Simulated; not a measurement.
**Zn3CdO: from a guess to a relaxed structure**

Aim: relax a trial structure of Zn3CdO and see where it ends.

Computed with an electronic-structure code (DFT PBE, scalar-relativistic, plane waves, PAW, unless a step's input says otherwise).

## 1. The system as given

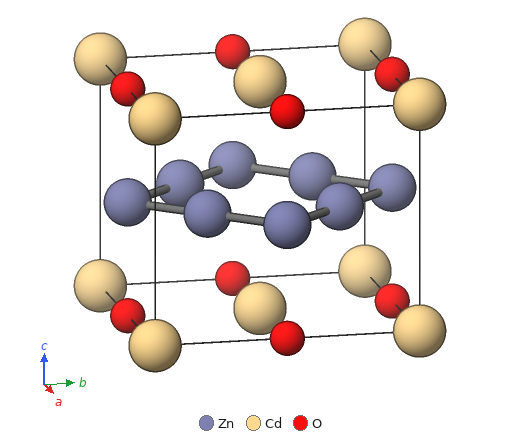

Start, viewed slightly off an axis; zinc blue, cadmium orange, oxygen red. Atoms on the faces are drawn again on the opposite ones. The cell drawn here is the conventional one.

As a file:

```
Zn Cd O
1.0
     2.76824   -3.01182    0.00000
     2.76824    3.01182    0.00000
     0.00000    0.00000    5.19825
Zn Cd O
3 1 1
Direct
  0.00000 0.50000 0.50000
  0.50000 0.00000 0.50000
  0.50000 0.50000 0.50000
  0.00000 0.00000 0.00000
  0.50000 0.50000 0.00000
```

Recipe of the guess: random cell by space group and Wyckoff sites (Cmmm, No. 65). Its size is a rough estimate.

## 2. A first look at the guess

File input.yaml:

```yaml
crystal:
  lattice:
    - [2.76823809, -3.01181585, 0.0]
    - [2.76823809, 3.01181585, 0.0]
    - [0.0, 0.0, 5.19825274]
  atoms:
    - { symbol: Zn, position: [0.0, 0.5, 0.5] }
    - { symbol: Zn, position: [0.5, 0.0, 0.5] }
    - { symbol: Zn, position: [0.5, 0.5, 0.5] }
    - { symbol: Cd, position: [0.0, 0.0, 0.0] }
    - { symbol: O, position: [0.5, 0.5, 0.0] }
basis:
  ecutwfc: 420
kpoints:
  mp_grid: { grid: [4, 4, 4] }
hamiltonian:
  xc: pbe
scf:
  occupations: { method: gaussian, width: 0.1 }
  lower_state_search: "off"
output:
  forces: true
  stress: true
  eigenvalues: true
```

Started as:

```bash
dft run input.yaml --threads 1 --pin off --max-ram 2560MiB --backend cpu --events-out ev --progress --plain --runs-dir out
```

Standard output, shortened:

```text
[...]
SCF converged after 10 iterations
Free energy (F): -18772.773688 eV
[...]
E sigma→0 (E₀):  -18772.763330 eV
Entropy (-TS):   -0.020716 eV (-4.143 meV/atom)
Fermi energy:    8.881595 eV
[...]
--- Forces (eV/Å), atoms counted from 1 ---
  atom   1  Zn    -0.00000000     0.00000000     0.00000000
  atom   2  Zn    -0.00000000    -0.00000000     0.00000000
  atom   3  Zn     0.00000000     0.00000000     0.00000000
  atom   4  Cd     0.00000000     0.00000000     0.00000000
  atom   5  O     -0.00000000     0.00000000     0.00000000
[...]
--- Stress (GPa, compression-positive) ---
       21.465207       0.000000       0.000000
        0.000000      30.555419       0.000000
        0.000000       0.000000      -3.889539
  P = ⅓ Tr σ = 16.0437 GPa (160.437 kbar)
--- Band table (eV; the first three rows and the last of 21) ---
[...]
```

Wall time 5.3 s (1 thread of Intel Xeon at 2.70GHz, shared host); peak memory 0.4 GiB.

Read-out: pressure 16.0 GPa, largest force 0.00 eV/Å, gap on this mesh none (metal). A guess like this is first relaxed loosely on the coarse mesh.

## 3. Spin check on a coarse mesh

input.yaml, as its differences from that of step 2:

```diff
@@ -10,3 +10,3 @@
     - { symbol: Cd, position: [0.0, 0.0, 0.0] }
-    - { symbol: O, position: [0.5, 0.5, 0.0] }
+    - { symbol: O, position: [0.5, 0.5, 0.0], spin: 1.0 }
 basis:
@@ -24 +24,4 @@
   eigenvalues: true
+  populations: true
+magnetization:
+  spin_polarized: true
```

Started as:

```bash
dft run input.yaml --threads 1 --pin off --max-ram 2560MiB --backend cpu --events-out ev --progress --plain --runs-dir out
```

Standard output, shortened:

```text
[...]
SCF converged after 23 iterations
Magnetization: 0.0000 μB (31.0000 up, 31.0000 down)
Absolute magnetization: 0.0000 μB (∫|ρ↑−ρ↓|, with the PAW one-centre terms)
Spin contamination: 0.0000 ħ² per cell (⟨S²⟩ above its minimum at these occupations)
[...]
        0.000000      30.555370       0.000000
        0.000000       0.000000      -3.889683
  P = ⅓ Tr σ = 16.0437 GPa (160.437 kbar)
--- Band table (eV; the first three rows and the last of 42) ---
[...]
--- Löwdin populations: 5 sites ---
  site symbol       q [e]    m [muB]
     0     Zn     11.5267     0.0000
     1     Zn     11.5267     0.0000
     2     Zn     11.4002     0.0000
     3     Cd     19.2787     0.0000
     4      O      7.0616     0.0000
  spilling = 0.019451 (of n_electrons = 62.000000)
```

Run time: 23 s. Hardware: 1 thread of Intel Xeon at 2.70GHz, shared host; peak memory 0.44 GiB.

By site:

```csv
atom,Löwdin electrons
Zn1,11.53
Zn2,11.53
Zn3,11.40
Cd4,19.28
O5,7.06
```

The Löwdin counts miss 1.21 of the 62 electrons, which the atomic orbitals do not span, so they are no charges.

The same cell is solved with trial moments on O. The largest site moment that stays is 0.00 μB and the cell's total 0.00 μB. The workflow keeps spin only above 0.25 μB on a site, so the next run goes without spin.

(Continued in part 2 of 3.)
